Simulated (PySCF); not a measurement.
## NMR shielding calculation, with input and output: C7H6O

System: C7H6O, SMILES C#CCc1ccco1.
Method: GIAO PBE0/pcSseg-1 NMR shielding, non-relativistic, gas phase (PySCF 2.14.0).

Some settings of this run were made unusual or wrong on purpose. The geometry comes from this level: GFN2-xTB. Figures and captions count atoms from 1; the log counts them from 0 in places.

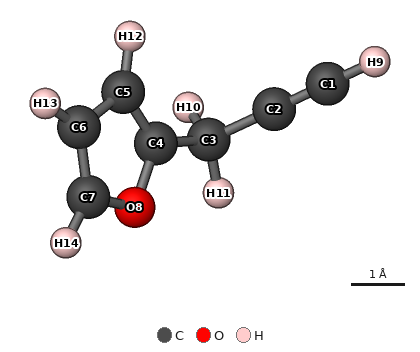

The structure (ball-and-stick view, seen at a tilt; atoms are numbered from 1 in the order of the input). Bond lengths as drawn: C–C 1.20 to 1.50 Å, C–H 1.05 to 1.09 Å and C–O 1.34 to 1.35 Å.

## The input
```
{"job": {"kind": "nmr", "xc": "PBE0", "basis": "pcSseg-1", "pop": false, "scf": {"damp": 0.9, "max_cycle": 70}}, "charge": 0, "multiplicity": 1}
C     -2.966048     0.872184     0.480039
C     -2.178417     0.067885     0.076039
C     -1.200073    -0.892651    -0.403652
C      0.190112    -0.373066    -0.216095
C      0.900555    -0.077980     0.909524
C      2.163319     0.388629     0.467586
C      2.123812     0.343130    -0.889863
O      0.932703    -0.116162    -1.312935
H     -3.666409     1.570118     0.829846
H     -1.328182    -1.831228     0.145116
H     -1.365792    -1.079514    -1.467650
H      0.564767    -0.177261     1.921195
H      2.982018     0.709646     1.078227
H      2.846958     0.595798    -1.639544
```

The first line tells a small driver script what to run in PySCF; the rest is the geometry in Å.

Launch command:
```bash
OMP_NUM_THREADS=1 python <driver script> task.json out
```

## The program's output
```
damping 0.90 in the first 6 cycles
final grid: 121896 points
cycle   1  E = -344.9699557808  dE =  1.559e+00  |g| = 5.224e-01  |ddm| = 3.711e+00
cycle   2  E = -344.9933736087  dE = -2.342e-02  |g| = 4.103e-01  |ddm| = 1.089e-01
cycle   3  E = -345.0074130081  dE = -1.404e-02  |g| = 3.264e-01  |ddm| = 8.774e-02
cycle   4  E = -345.0160800372  dE = -8.667e-03  |g| = 2.627e-01  |ddm| = 7.165e-02
cycle   5  E = -345.0215660353  dE = -5.486e-03  |g| = 2.138e-01  |ddm| = 5.914e-02
cycle   6  E = -345.0244614481  dE = -2.895e-03  |g| = 1.994e-01  |ddm| = 4.762e-01
cycle   7  E = -345.0195931192  dE =  4.868e-03  |g| = 2.589e-01  |ddm| = 3.325e-01
cycle   8  E = -345.0325861784  dE = -1.299e-02  |g| = 3.990e-02  |ddm| = 1.777e-01
cycle   9  E = -345.0329427669  dE = -3.566e-04  |g| = 1.254e-02  |ddm| = 3.955e-02
cycle  10  E = -345.0329790728  dE = -3.631e-05  |g| = 2.598e-03  |ddm| = 9.591e-03
cycle  11  E = -345.0329805590  dE = -1.486e-06  |g| = 5.120e-04  |ddm| = 2.203e-03
cycle  12  E = -345.0329805952  dE = -3.621e-08  |g| = 3.316e-04  |ddm| = 7.369e-04
cycle  13  E = -345.0329806211  dE = -2.592e-08  |g| = 6.515e-05  |ddm| = 3.102e-04
cycle  14  E = -345.0329806220  dE = -8.780e-10  |g| = 2.040e-05  |ddm| = 6.789e-05
converged SCF energy = -345.0329806220

GIAO shielding tensors (ppm)
atom      isotropic    diamagn.    paramagn.     s11        s22        s33       span
  0 C      110.747     256.705    -145.958     38.603     44.539    249.098    210.495
  1 C      100.804     264.234    -163.431     -2.394      8.771    296.034    298.429
  2 C      165.834     242.783     -76.949    152.561    165.361    179.580     27.019
  3 C       29.947     257.231    -227.284    -47.640     39.927     97.554    145.194
  4 C       71.521     252.728    -181.207    -14.182     66.227    162.517    176.699
  5 C       68.153     256.492    -188.339    -20.611     64.617    160.453    181.064
  6 C       42.265     250.822    -208.557    -33.162     51.697    108.259    141.421
  7 O       26.164     397.501    -371.337    -99.298    -50.878    228.668    327.966
  8 H       30.186      34.077      -3.891     24.983     25.264     40.311     15.328
  9 H       27.923      26.398       1.524     23.727     26.509     33.532      9.805
 10 H       28.098      26.576       1.522     23.069     27.850     33.375     10.306
 11 H       25.045      33.130      -8.085     22.572     24.657     27.907      5.335
 12 H       25.007      31.068      -6.061     23.221     25.650     26.150      2.929
 13 H       24.358      29.592      -5.234     21.418     25.273     26.383      4.965
```

## Outcome

```tsv
quantity	value
outcome	converged
total energy	−345.032981 hartree
HOMO	−6.50 eV
LUMO	0.21 eV
dipole moment	0.65 D
isotropic shielding, C	29.9 to 165.8 ppm
isotropic shielding, O	26.2 ppm
isotropic shielding, H	24.4 to 30.2 ppm
hardware	1 CPU thread, shared host
wall time	20 s
peak memory	0.88 GiB
```

## Diagnosis

Some settings of this run were drawn to be unusual or wrong. It converged; results that depend on the unusual settings are not reference values.

Hardware used: one thread of Arm Neoverse V1. The machine was shared with other jobs.
